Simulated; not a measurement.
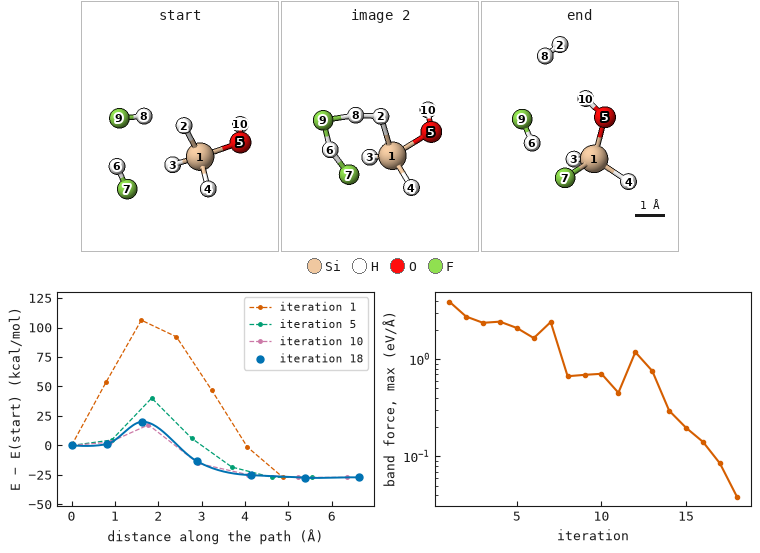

A nudged-elastic-band calculation for SiH6OF2. Images are numbered from 0 (start) to 6 (end). The plot follows the band through its iterations. The picture is a ball-and-stick view, seen at a tilt.

Method: RKS PBE0-D4/def2-SVP.

The input:
```yaml
crystal:
  periodic: [false, false, false]
  atoms:
    - {symbol: Si, position_ang: [0.633201, 0.746784, -0.292661]}
    - {symbol: H, position_ang: [-0.846901, 0.476918, -0.179528]}
    - {symbol: H, position_ang: [1.253883, -0.445776, -0.914624]}
    - {symbol: H, position_ang: [1.157090, 1.064363, 1.046543]}
    - {symbol: O, position_ang: [0.842783, 2.093234, -1.211605]}
    - {symbol: H, position_ang: [-0.463984, -1.912116, 1.357211]}
    - {symbol: F, position_ang: [0.425730, -1.703226, 1.545434]}
    - {symbol: H, position_ang: [-1.712764, -0.768384, 0.214870]}
    - {symbol: F, position_ang: [-1.996205, -1.579247, 0.591692]}
    - {symbol: H, position_ang: [0.707170, 2.027448, -2.157334]}
basis:
  gaussian: {orbitals: def2-SVP}
hamiltonian: {xc: pbe0, dispersion: d4}
neb:
  images: 5
  climbing: true
  max_iterations: 30
  initial_path: idpp
  spring: 500.0
  final_atoms:
    - {symbol: Si, position_ang: [1.499659, 0.232372, 0.194113]}
    - {symbol: H, position_ang: [-2.367309, 0.728802, -1.557703]}
    - {symbol: H, position_ang: [1.838181, -0.577830, -0.995728]}
    - {symbol: H, position_ang: [2.615071, 1.047847, 0.703837]}
    - {symbol: O, position_ang: [0.236447, 1.219271, -0.036114]}
    - {symbol: H, position_ang: [-0.574788, -1.389469, 1.143299]}
    - {symbol: F, position_ang: [1.135604, -0.853247, 1.342328]}
    - {symbol: H, position_ang: [-2.410091, 0.127692, -1.113688]}
    - {symbol: F, position_ang: [-1.378442, -1.388185, 0.673986]}
    - {symbol: H, position_ang: [-0.594330, 0.852745, -0.354332]}
```

Command:
```bash
dft run in.yaml --threads 4 --pin off --events-out ev --progress --plain --max-ram 9574MiB
```

Q: How did the profile develop, and is the result final?

A: The run is converged, with reservations. The band converged in 18 iterations. The largest component of the band force went from 3.9 to 0.039 eV/Å. The climbing image converged on the top of the path. The largest force component is 0.49 eV/Å at the start and 0.67 eV/Å at the end; unless such forces sit on atoms held in place, that end is no minimum, and the barrier measured from it can be far off. The settings are unsound (stiff springs), so the numbers of this run aren't to be trusted. The first iteration put the highest image at 106.3 kcal/mol. The energy climbs by 20.1 kcal/mol to image 2 and then falls by 47.2 kcal/mol, so the end point sits at −27.1 kcal/mol. Image 5 lies below both ends, at −27.4 kcal/mol, so an end isn't at the bottom of its valley.

The run took 92 s on 4 threads of Arm Neoverse V2, on a shared host.
